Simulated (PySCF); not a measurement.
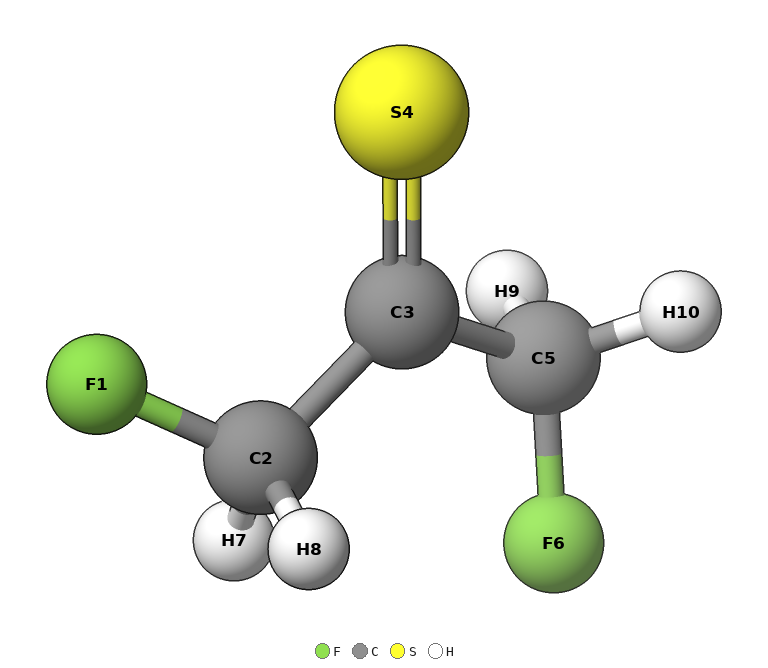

Geometry: a distorted geometry made from a computed GFN2-xTB structure, not a minimum. Method: B3LYP/pcJ-1 indirect spin-spin coupling, non-relativistic, gas phase (PySCF 2.14.0). Isotopes: 13C, 19F, 1H, 33S.

Give the spin–spin coupling constants of these pairs, with the number of bonds between them: F1/C2, F1/H8, F1/H7, C3/F6, F6/H9, F6/H10, F1/C5, F1/S4, C2/F6, S4/F6.

| pair | bonds apart | J (Hz) |
| --- | --- | --- |
| F1, C2 | 1 | −232.4 |
| F1, H8 | 2 | 48.8 |
| F1, H7 | 2 | 55.4 |
| C3, F6 | 2 | 9.3 |
| F6, H9 | 2 | 52.8 |
| F6, H10 | 2 | 55.8 |
| F1, C5 | 3 | −2.4 |
| F1, S4 | 3 | −2.1 |
| C2, F6 | 3 | 9.2 |
| S4, F6 | 3 | −10.5 |

Density functionals are unreliable for couplings to fluorine, so those rows may be far off.

The B3LYP/pcJ-1 indirect spin-spin coupling run behind this (10 atoms in its input) took 56 s of wall time on one thread (processor not recorded).
